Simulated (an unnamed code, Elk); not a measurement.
## CdInH: X-ray structure factors from the self-consistent density

The structure of CdInH used here is made up (a known structure type with other elements) and was relaxed beforehand with r2SCAN. The aim is the Fourier transform of its all-electron density, F(hkl), set beside the sum over free spherical atoms that refinements use.

Calculated with Elk 11.2.3 (patched build); DFT, PBE, all-electron APW+lo, Dirac cores, scalar-relativistic bands, static density, no spin.

The structure was built from a prototype and need not be the compound's stable phase.

## (1) The starting structure

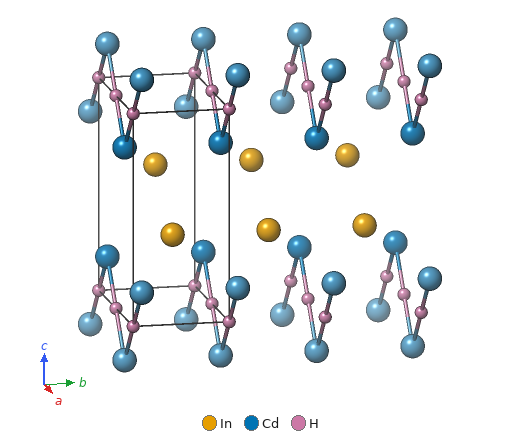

The starting structure, seen slightly off an axis (indium orange, cadmium blue, hydrogen pink). 1×3×1 cells are drawn. Some periodic images of atoms are drawn too.

## (2) Ground state and structure factors

An all-electron density is needed, since X-rays see the cores too. Task 0 finds the density and task 195 Fourier-transforms it; tshift is off so that phases refer to the origin typed.

elk.in

```
tasks
  0
  195

xctype
  20

spinpol
  .false.

rgkmax
  7.0

gmaxvr
  14.0

lmaxo
  7

lmaxapw
  8

swidth
  0.002

tshift
  .false.

ramdisk
  .false.

hmaxvr
  5.5

maxscl
  120

epspot
  1e-06

sppath
  './'

avec
  9.82812508663 0.00000000000 0.00000000000
  0.00000000000 5.90816265145 0.00000000000
  0.00000000000 0.00000000000 13.13672953452

atoms
  3
  'In.in'
  2
  0.2500000000 0.5000000000 0.6224175650   0.000000 0.000000 0.000000
  0.7500000000 0.5000000000 0.3775824350   0.000000 0.000000 0.000000
  'Cd.in'
  2
  0.2500000000 0.0000000000 0.2008077032   0.000000 0.000000 0.000000
  0.7500000000 -0.0000000000 0.7991922968   0.000000 0.000000 0.000000
  'H.in'
  2
  0.0000000000 -0.0000000000 0.0000000000   0.000000 0.000000 0.000000
  0.5000000000 -0.0000000000 0.0000000000   0.000000 0.000000 0.000000

ngridk
  5 7 4
```

Command:

```
$ OMP_NUM_THREADS=4 elk
```

Numbers of over 12 decimals in the logs are rounded to 6 here.

Log:

```text
┌─────────────────────────┐
│ Elk code version 11.2.3 │
└─────────────────────────┘

All units are atomic (Hartree, Bohr, etc.)

┌─────────────────────────────────────────────────┐
│ Ground-state run starting from atomic densities │
└─────────────────────────────────────────────────┘

Lattice vectors :
   9.828125087       0.000000000       0.000000000
   0.000000000       5.908162651       0.000000000
   0.000000000       0.000000000       13.13672953

Reciprocal lattice vectors :
  0.6393066075       0.000000000       0.000000000
   0.000000000       1.063475344       0.000000000
   0.000000000       0.000000000      0.4782914416

Unit cell volume      :    762.7994597
Brillouin zone volume :   0.3251840445

Muffin-tin inner radius fraction :   0.1000000000E-01

Nuclei treated as point charges

Species : 1 (In)
 parameters loaded from : In.in
 name : indium
 nuclear charge    :   -49.00000000
 electronic charge :    49.00000000
 atomic mass :    209300.4102
 muffin-tin radius :    2.600000000
 number of radial points in muffin-tin :   1193
 inner part over the whole radius :   0.9943151076E-02
 number on inner part of muffin-tin    :    850
 approximate nuclear radius :   0.8768807633E-04
 number of mesh points to nuclear radius :    427
 atomic positions (lattice), magnetic fields (Cartesian) :
  1 :   0.25000000  0.50000000 -0.37758243    0.00000000  0.00000000  0.00000000
  2 :  -0.25000000  0.50000000  0.37758243    0.00000000  0.00000000  0.00000000

Species : 2 (Cd)
 parameters loaded from : Cd.in
 name : cadmium
 nuclear charge    :   -48.00000000
 electronic charge :    48.00000000
 atomic mass :    204912.7176
 muffin-tin radius :    2.310731256
 number of radial points in muffin-tin :   1193
 inner part over the whole radius :   0.9912383078E-02
 number on inner part of muffin-tin    :    847
 approximate nuclear radius :   0.8708852602E-04
 number of mesh points to nuclear radius :    429
 atomic positions (lattice), magnetic fields (Cartesian) :
  1 :   0.25000000  0.00000000  0.20080770    0.00000000  0.00000000  0.00000000
  2 :  -0.25000000  0.00000000 -0.20080770    0.00000000  0.00000000  0.00000000

Species : 3 (H)
 parameters loaded from : H.in
 name : hydrogen
 nuclear charge    :   -1.000000000
 electronic charge :    1.000000000
 atomic mass :    1837.362221
 muffin-tin radius :    1.244239907
 number of radial points in muffin-tin :    393
 inner part over the whole radius :   0.9769681455E-02
 number on inner part of muffin-tin    :    257
 approximate nuclear radius :   0.2766748019E-04
 number of mesh points to nuclear radius :     78
 atomic positions (lattice), magnetic fields (Cartesian) :
  1 :   0.00000000  0.00000000  0.00000000    0.00000000  0.00000000  0.00000000
  2 :   0.50000000  0.00000000  0.00000000    0.00000000  0.00000000  0.00000000

Total number of atoms per unit cell :    6
Total muffin-tin volume :    266.7450896
 ratio of muffin-tin to unit cell volume :   0.3496922897

Spin treatment :
 spin-unpolarised

Number of Bravais lattice symmetries :    8
Number of crystal symmetries         :    8
Crystal has inversion symmetry
Real symmetric eigensolver will be used

k-point grid :      5     7     4
k-point offset :    0.000000000       0.000000000       0.000000000
k-point set is reduced with full crystal symmetry group
Total number of k-points :       36

Muffin-tin radius times maximum |G+k| :    7.000000000
 using average radius
Maximum |G+k| for APW functions       :    3.411876261
Maximum (1/2)|G+k|²                   :    5.820449811
Maximum |G| for potential and density :    14.00000000
Constant for pseudocharge density :    9
 order of it for each species :   16  16  15
 order of it for pair densities of each species (exact exchange by exxq0 0: 17) :   15  12   3
Radial integration step length :    1

G-vector grid sizes :     45    27    60
Number of G-vectors :    35275

Maximum angular momentum used for
 APW functions            :    8
 outer part of muffin-tin :    7
[...]
interstitial                :    8.290284942
 muffin-tins (core leakage)
  species : 1 (In)
   atom 1                    :    47.25478238     (  0.1313530671E-03)
   atom 2                    :    47.25478238     (  0.1313530671E-03)
  species : 2 (Cd)
[...]
species : 3 (H)
   atom 1                    :   0.7286994584     (   0.000000000    )
   atom 2                    :   0.7286994584     (   0.000000000    )
 total in muffin-tins        :    187.7097151
 total calculated charge     :    195.9977043
 total charge                :    196.0000000
 error                       :   0.2295680101E-02

RMS change in Kohn-Sham potential (target) :    46.78438368     (  0.1000000000E-05)
Absolute change in total energy (target)   :   0.9487550622     (  0.1000000000E-03)

[... loops 3 to 21 left out ...]

┌──────────────────┐
│ Loop number : 22 │
└──────────────────┘

Energies :
 Fermi                       :     0.196343
 sum of occupied eigenvalues :     -13809.484479147
 electron kinetic            :      24097.003697526
 core electron kinetic       :      23304.249864907
 Coulomb                     :     -46426.437322575
 Coulomb potential           :     -37084.168712337
 nuclear-nuclear             :     -2290.6059818266
 electron-nuclear            :     -51235.759776785
 Hartree                     :      7099.9284360369
 Madelung                    :     -27884.352966406
 xc potential                :     -822.31946433574
 exchange                    :     -619.75874096341
 correlation                 :     -10.473547545900
 electron entropic           :    -0.68793444620932E-03
 total energy                :     -22959.666601492

Density of states at Fermi energy :    49.91488952
 (states/Hartree/unit cell)

Estimated indirect band gap :   0.3448282532E-02
 from k-point 34 to k-point 7
Estimated direct band gap   :   0.6761335476E-02
 at k-point 12

Charges :
 core                        :    120.0000000
 valence                     :    76.00000000
 interstitial                :    8.106955895
 muffin-tins (core leakage)
  species : 1 (In)
[...]
species : 2 (Cd)
[...]
species : 3 (H)
   atom 1                    :   0.6247352210     (   0.000000000    )
   atom 2                    :   0.6247352210     (   0.000000000    )
 total in muffin-tins        :    187.8930441
 total calculated charge     :    195.9977519
 total charge                :    196.0000000
 error                       :   0.2248097547E-02

RMS change in Kohn-Sham potential (target) :   0.4017772173E-06 (  0.1000000000E-05)
Absolute change in total energy (target)   :   0.2087137545E-05 (  0.1000000000E-03)

Convergence targets achieved

┌──────────────────┐
│ Loop number : 23 │
└──────────────────┘

Energies :
 Fermi                       :     0.196343
 sum of occupied eigenvalues :     -13809.484479381
 electron kinetic            :      24097.003697449
 core electron kinetic       :      23304.249864879
 Coulomb                     :     -46426.437322642
 Coulomb potential           :     -37084.168712386
 nuclear-nuclear             :     -2290.6059818266
 electron-nuclear            :     -51235.759776874
 Hartree                     :      7099.9284360586
 Madelung                    :     -27884.352966449
 xc potential                :     -822.31946444327
 exchange                    :     -619.75874096459
 correlation                 :     -10.473547545899
 electron entropic           :    -0.68793444583095E-03
 total energy                :     -22959.666601638

Density of states at Fermi energy :    49.91488952
 (states/Hartree/unit cell)

Estimated indirect band gap :   0.3448282500E-02
 from k-point 34 to k-point 7
Estimated direct band gap   :   0.6761335443E-02
 at k-point 12

Charges :
 core                        :    120.0000000
 valence                     :    76.00000000
 interstitial                :    8.106955896
 muffin-tins (core leakage)
  species : 1 (In)
[...]
atom 2                    :    47.31202758     (  0.1280200441E-03)
  species : 2 (Cd)
   atom 1                    :    46.00975925     (  0.1115324716E-02)
   atom 2                    :    46.00975925     (  0.1115324716E-02)
  species : 3 (H)
   atom 1                    :   0.6247352210     (   0.000000000    )
   atom 2                    :   0.6247352210     (   0.000000000    )
 total in muffin-tins        :    187.8930441
 total calculated charge     :    195.9977519
 total charge                :    196.0000000
 error                       :   0.2248097546E-02

┌──────────────────────────────┐
│ Self-consistent loop stopped │
└──────────────────────────────┘

Warning : core states of species 1 leak from the muffin-tin :   0.1280200441E-03

Warning : core states of species 2 leak from the muffin-tin :   0.1115324716E-02

Wrote STATE.OUT
```

Elapsed: 63 s, on 4 threads of AMD EPYC 7B13 (Zen 3), shared host; peak memory 0.24 GiB.

SFACRHO.OUT:

```text

h k l indices transformed by vhmat matrix:
   1.000000000       0.000000000       0.000000000    
   0.000000000       1.000000000       0.000000000    
   0.000000000       0.000000000       1.000000000    

      h      k      l  multipl.   |H|            Re(F)            Im(F)           |F|

      0      0      0      1   0.0000000       196.00000      0.11657886E-15   196.00000    
      0      0      1      2  0.47829144      -37.679321      0.31772775E-13   37.679321    
     -1      0      0      2  0.63930661      0.10772051E-13 -0.16671231E-16  0.10772063E-13
     -1      0      1      2  0.79842072       21.371900      0.26457330E-13   21.371900    
     -1      0     -1      2  0.79842072      -21.371900      0.21146532E-13   21.371900    
      0      0      2      2  0.95658288      -64.459172      0.10602416E-13   64.459172    
      0     -1      0      2   1.0634753      0.37840289E-01 -0.99581477E-14  0.37840289E-01
      1      0     -2      2   1.1505493       129.17554      0.74115634E-13   129.17554    
     -1      0     -2      2   1.1505493      -129.17554     -0.74134821E-13   129.17554    
      0     -1     -1      4   1.1660800       84.880940      0.26479016E-13   84.880940    
     -1      1      0      4   1.2408436     -0.20675721E-15 -0.53074637E-14  0.53114894E-14
      2      0      0      2   1.2786132      -157.20813     -0.34497577E-16   157.20813    
     -1      1      1      4   1.3298329       128.92174     -0.26470582E-13   128.92174    
      1      1      1      4   1.3298329      -128.92174      0.37088337E-13   128.92174    
      2      0     -1      2   1.3651427       34.196239      0.26398737E-13   34.196239    
     -2      0     -1      2   1.3651427       34.196239      0.26544642E-13   34.196239    
      0      1     -2      4   1.4303953      -63.194144      0.25454807E-17   63.194144    
      0      0     -3      2   1.4348743      -7.4261475      0.68812964E-13   7.4261475
```

Elk indexes on the primitive cell of elk.in and gives |H| = 4π sin θ/λ in inverse bohr. Below, one row stands for each form hkl of the conventional cell (m members, Friedel mates merged), F is for one primitive cell and the density is static (no thermal factor). Free-atom factors are Waasmaier and Kirfel's, and R is Σm||F|−|F'||/Σm|F|.

| hkl | m | sin θ/λ (Å⁻¹) | abs F, DFT | neutral atoms | diff. |
| --- | --- | --- | --- | --- | --- |
| 001 | 2 | 0.072 | 37.679 | 37.671 | +0.008 |
| 100 | 2 | 0.096 | 0.000 | 0.000 | +0.000 |
| 101 | 4 | 0.120 | 21.372 | 21.486 | -0.114 |
| 002 | 2 | 0.144 | 64.459 | 64.814 | -0.354 |
| 010 | 2 | 0.160 | 0.038 | 0.145 | -0.108 |
| 102 | 4 | 0.173 | 129.175 | 129.419 | -0.244 |
| 011 | 4 | 0.175 | 84.881 | 84.748 | +0.133 |
| 110 | 4 | 0.187 | 0.000 | 0.000 | +0.000 |
| 200 | 2 | 0.192 | 157.208 | 157.966 | -0.758 |
| 111 | 8 | 0.200 | 128.922 | 129.320 | -0.398 |
| 201 | 4 | 0.205 | 34.196 | 33.958 | +0.238 |
| 012 | 4 | 0.215 | 63.194 | 63.630 | -0.436 |
| 003 | 2 | 0.216 | 7.426 | 7.884 | -0.458 |
| 112 | 8 | 0.236 | 32.367 | 32.436 | -0.069 |

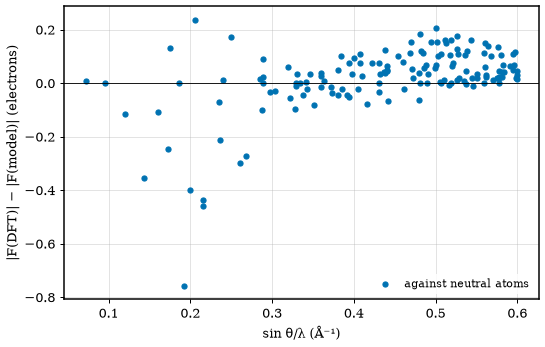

Difference between the calculated structure factors and the independent-atom ones.

## (3) The highest occupied states alone

An energy window below the Fermi level keeps the highest occupied states, to see at which angles they scatter; shallow core shells can lie inside it and anion s states outside. No new self-consistency is needed.

Edit elk.in of step 2 so:

```diff
@@ -1,3 +1,2 @@
 tasks
-  0
   195
@@ -40,2 +39,5 @@
 
+wsfac
+  -0.244650 0.496340
+
 sppath
```

Command:

```
$ OMP_NUM_THREADS=4 elk
```

Log:

```text
┌─────────────────────────────────┐
│ Elk code version 11.2.3 started │
└─────────────────────────────────┘

Info(readinput): the functional depends on the density's gradient
 muffin-tin radial points multiplied by    2.00000
 (not where nrmtscf is given)

┌────────────────────┐
│ Current task : 195 │
└────────────────────┘
Info(checkmt): changed muffin-tin radius of species 2 (Cd) from   2.6000 to   2.3107
Info(checkmt): changed muffin-tin radius of species 3 (H) from   1.4000 to   1.2442

Info(sfacrho): density structure factors written to SFACRHO.OUT

 Energy window :  -0.2446500000      0.4963400000

┌──────────────────┐
│ Elk code stopped │
└──────────────────┘
```

Run time: 11 s. Hardware: 4 threads; peak memory 0.17 GiB.

States within 12 eV below the Fermi level hold 32.00 electrons; any levels below the window count with the cores. Their amplitudes can exceed the total, where window and core parts have opposite phase:

| hkl | sin θ/λ (Å⁻¹) | abs F, window | abs F, all |
| --- | --- | --- | --- |
| 001 | 0.072 | 5.339 | 37.679 |
| 100 | 0.096 | 0.000 | 0.000 |
| 101 | 0.120 | 15.117 | 21.372 |
| 002 | 0.144 | 11.065 | 64.459 |
| 010 | 0.160 | 14.859 | 0.038 |
| 102 | 0.173 | 8.273 | 129.175 |
| 011 | 0.175 | 5.769 | 84.881 |
| 110 | 0.187 | 0.000 | 0.000 |
| 200 | 0.192 | 10.748 | 157.208 |
| 111 | 0.200 | 10.841 | 128.922 |

## (4) Another functional

The difference from free atoms is small, so it is set against the change that LDA (Perdew-Wang) makes.

Edit elk.in of step 3 so:

```diff
@@ -1,2 +1,3 @@
 tasks
+  0
   195
@@ -4,3 +5,3 @@
 xctype
-  20
+  3
 
@@ -39,5 +40,2 @@
 
-wsfac
-  -0.244650 0.496340
-
 sppath
```

Command:

```
$ OMP_NUM_THREADS=4 elk
```

Log:

```text
┌─────────────────────────┐
│ Elk code version 11.2.3 │
└─────────────────────────┘

All units are atomic (Hartree, Bohr, etc.)

┌─────────────────────────────────────────────────┐
│ Ground-state run starting from atomic densities │
└─────────────────────────────────────────────────┘

Lattice vectors :
   9.828125087       0.000000000       0.000000000
   0.000000000       5.908162651       0.000000000
   0.000000000       0.000000000       13.13672953

Reciprocal lattice vectors :
  0.6393066075       0.000000000       0.000000000
[...]
species : 3 (H)
   atom 1                    :   0.5967298116     (   0.000000000    )
   atom 2                    :   0.5967298116     (   0.000000000    )
 total in muffin-tins        :    187.8884935
 total calculated charge     :    195.9977065
 total charge                :    196.0000000
 error                       :   0.2293510700E-02

┌──────────────────────────────┐
│ Self-consistent loop stopped │
└──────────────────────────────┘

Warning : core states of species 1 leak from the muffin-tin :   0.1260003782E-03

Warning : core states of species 2 leak from the muffin-tin :   0.1134126816E-02

Wrote STATE.OUT
[key lines of the parts left out:]
total energy                :     -22939.277858994
```

The job ended after 33 s (4 threads; peak memory 0.2 GiB; 1.8 min of CPU time).

Against the first run R = 0.04 %; the largest change is -0.104 at 020.

## (5) Basis size

A smaller basis shows how fast F responds to it; the change is likely larger than the basis error of the first run, but doesn't show convergence.

Edit elk.in of step 4 so:

```diff
@@ -5,3 +5,3 @@
 xctype
-  3
+  20
 
@@ -11,3 +11,3 @@
 rgkmax
-  7.0
+  5.5
```

Command:

```
$ OMP_NUM_THREADS=4 elk
```

Log:

```text
┌─────────────────────────┐
│ Elk code version 11.2.3 │
└─────────────────────────┘

All units are atomic (Hartree, Bohr, etc.)

┌─────────────────────────────────────────────────┐
│ Ground-state run starting from atomic densities │
└─────────────────────────────────────────────────┘

Lattice vectors :
   9.828125087       0.000000000       0.000000000
   0.000000000       5.908162651       0.000000000
   0.000000000       0.000000000       13.13672953

Reciprocal lattice vectors :
  0.6393066075       0.000000000       0.000000000
[...]
species : 3 (H)
   atom 1                    :   0.6146797785     (   0.000000000    )
   atom 2                    :   0.6146797785     (   0.000000000    )
 total in muffin-tins        :    187.7512199
 total calculated charge     :    195.9975776
 total charge                :    196.0000000
 error                       :   0.2422366796E-02

┌──────────────────────────────┐
│ Self-consistent loop stopped │
└──────────────────────────────┘

Warning : core states of species 1 leak from the muffin-tin :   0.1280275937E-03

Warning : core states of species 2 leak from the muffin-tin :   0.1112900322E-02

Wrote STATE.OUT
[key lines of the parts left out:]
total energy                :     -22959.523643941
```

Elapsed: 46 s, on 4 threads; peak memory 0.23 GiB.

Against the first run R = 0.03 %; the largest change is +0.065 at 220.

## (6) Settings against the effect

| run | R against the first run (%) | R against neutral atoms, low angle (%) | wall time |
| --- | --- | --- | --- |
| PBE, rgkmax 7 | 0.00 | 0.32 | 63 s |
| LDA (Perdew-Wang) | 0.04 | 0.32 | 33 s |
| rgkmax 5.5 | 0.03 | 0.33 | 46 s |

## (7) Results

```yaml
r_against_neutral_atoms_sin_theta_lambda_0p3_a_minus1: 0.32 %
r_against_neutral_atoms_0p3_to_0p60_a_minus1: 0.15 %
```

In words: Independent neutral atoms miss the calculated amplitudes by R = 0.32 % below 0.3 Å⁻¹ and 0.15 % from there to 0.60 Å⁻¹; by shells, 0.41 % below 0.15 Å⁻¹ (3 forms), 0.32 % 0.15 to 0.3 (19 forms), 0.10 % 0.3 to 0.45 (42 forms), 0.17 % above 0.45 (74 forms). Bonding, aspherical density and the tables' own atoms all enter these figures, and the runs don't part them. The largest change of an amplitude is -0.76 electrons, at 200. R counts amplitudes alone; phases shift too. Weak lines can change much in proportion: 010 goes from 0.15 to 0.04. The window's part falls from 32.0 electrons at the origin to at most 1.00 between 0.45 and 0.60 Å⁻¹, where compact states inside the window still scatter. Below 0.3 Å⁻¹ the changes that finished (LDA (Perdew-Wang) and rgkmax 5.5) move F by R = 0.06 % at most, against the 0.32 % that separates it from free atoms. The k-mesh has no finished test. Part of the difference isn't bonding: the tables are fits to free atoms and ions calculated by other methods than this functional. Thermal motion, anomalous dispersion and extinction are left out.

[Logs are printed without paths, hosts, clocks, repeated set-up lines and the standing remarks that a program may print on its own settings, such as how far it seeks lower states.]

[Hosts, paths, dates, database ids (printed as entryN), source tags and the programs' standing remarks are cut or masked in the printed files.]
